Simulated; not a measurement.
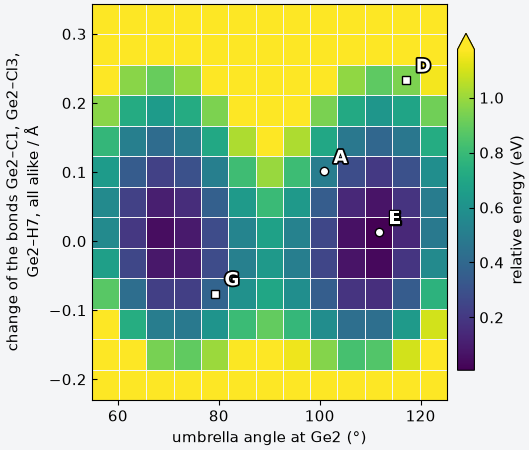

CH₄ClGe, SMILES [CH3][GeH][Cl], spin multiplicity 2. 
- The first coordinate is: umbrella angle at Ge2 (between each of its bonds and their common axis; 90 is planar); the second: change of the bonds Ge2–C1, Ge2–Cl3, Ge2–H7, all alike.
- Nothing is relaxed (all other coordinates rigid).
- Grid: 13 × 13 points.
- Points are written as (first, second).
- All energies are given in eV relative to the relaxed molecule at the same level.
- Energies and slopes of some neighbouring points disagree (a jump in structure or state, or too coarse a mesh).
- Computed with an electronic-structure code, UKS PBE0-D4/def2-TZVP.

In the figure: one coloured cell a grid point, one colour for all values above the top of the scale, lettered points.

Question: Rank the lettered points by energy, lowest first.

Answer: E (0.007 eV), G (0.38 eV), A (0.50 eV), D (0.94 eV).

Cost: a run of the calculation behind this (7 atoms in its input) took 20 min of wall time on one thread of Intel Xeon 6975P-C (Granite Rapids). The host was shared, so the time is rough. The program was a development build.
